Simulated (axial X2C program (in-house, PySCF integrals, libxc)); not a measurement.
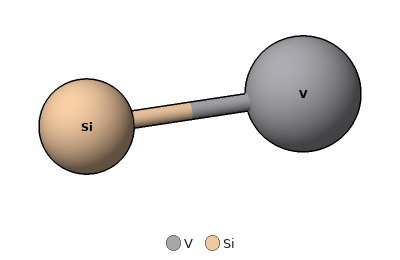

Fig. 1: The molecule at the reference distance of 2.381 Å.

# Run report: VSi⁺, relativistic diatomic calculation

- system: VSi⁺, single determinant with Ω = 4 (not the lowest found). The distance is the PBE0 minimum at charge 1.
- method: expectation values, HF and Kohn-Sham, two-component X2C with atomic mean-field Coulomb and Gaunt terms, V dyall-cv3z, Si dyall-v3z (cores contracted) (axial X2C program (in-house, PySCF integrals, libxc))

## Input
```
{"zs": [23, 14], "q": 1, "bas": ["dyall-cv3z", "dyall-v3z"], "r0": 2.5, "levels": ["PBE0", "HF", "PBE50", "BP86", "LDA"], "nst": 3}
```

The line is the task of a batch: nuclear charges, charge, bases, the levels to run, a first guess of the distance and further settings. This report covers the levels named above. The log is that of the reference distance, started from orbitals converged before.

Hardware: 1 thread of AMD EPYC (Zen 3), 16 GiB of memory available, shared host.

The run was one of a batch that the task file lists, launched with:
```bash
python <driver script> task.json out
```

## Output
```
two-component X2C + atomic mean field  PBE0
basis functions 162  fitting functions 939  grid points 5079
iter        total energy     max residual
   1      -1238.434112313     5.30e-06
   2      -1238.434112315     2.30e-05
   3      -1238.434112320     3.90e-06
   4      -1238.434112324     3.36e-06
   5      -1238.434112329     1.21e-06
   6      -1238.434112330     9.37e-07
converged
one-electron -1838.86955366  Coulomb 595.19551289  exact exchange -16.18101623  xc functional -49.88167759  nuclear repulsion 71.56449471  atomic mean-field constant -0.26187246
```

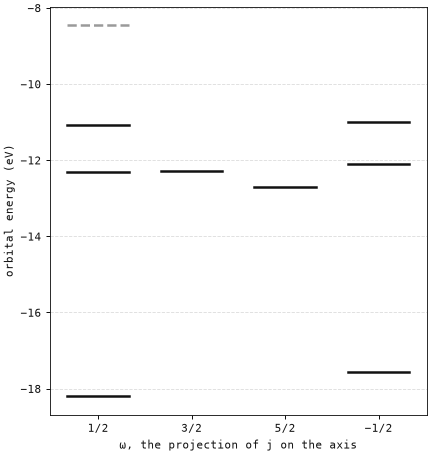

Fig. 2: Orbital energies (PBE0) near the frontier at 2.38 Å, filled (solid) and empty (dashed). The highest filled spinor (−1/2; 72 % Si p, 13 % V s) lies at −10.99 eV, the lowest empty one (1/2; 68 % Si p, 20 % V d) at −8.45 eV.

## What the run reported

| quantity | value |
| --- | --- |
| outcome | HF not converged |
| wall time | 9.2 s |
| peak memory | 0.3 GiB |

## Diagnosis

The SCF did not converge for HF; the log shown is that of a level that did.
